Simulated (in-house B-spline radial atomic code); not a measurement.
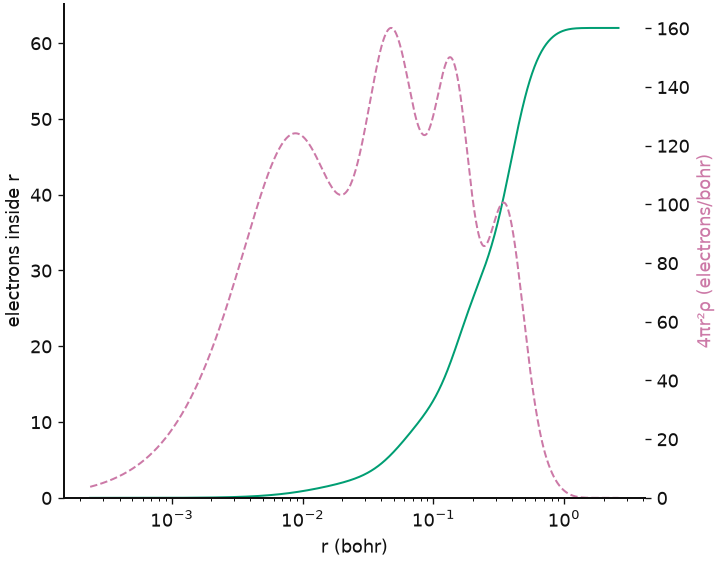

Po²²⁺ (Z = 84, 62 electrons) in the configuration [Kr] 4d10 4f14 5s2. All numbers are computed, not measured: scalar-relativistic (spin-free one-electron X2C) Hartree-Fock, spin-polarised, average of configuration, Fermi nucleus, basis-set limit (an in-house B-spline radial code). Radial functions and radii carry no picture-change correction.

```
Z = 84
electrons = 62.0
configuration = [Kr] 4d10 4f14 5s2
hamiltonian = x2c
method = hf
spin_polarised = True
nucleus = fermi
rms_radius = 5.5628
mass_number = 209
atomic_mass = 208.982430361
speed_of_light = 137.035999084
```

The plot shows the number of electrons inside radius r (solid) and the radial density 4πr²ρ (dashed).

Question: What does the plot show?

Answer: The count levels off at 62 electrons. Half of them lie within 0.252 bohr, 90 % within 0.563 bohr and 99 % within 0.913 bohr. The radial density has minima at 0.020, 0.086 and 0.24 bohr, where the count stands at 2.0, 11.1 and 30.3; these part the shells that the density resolves.

Cost: the calculation behind this took 0.51 s on one thread (processor not recorded).
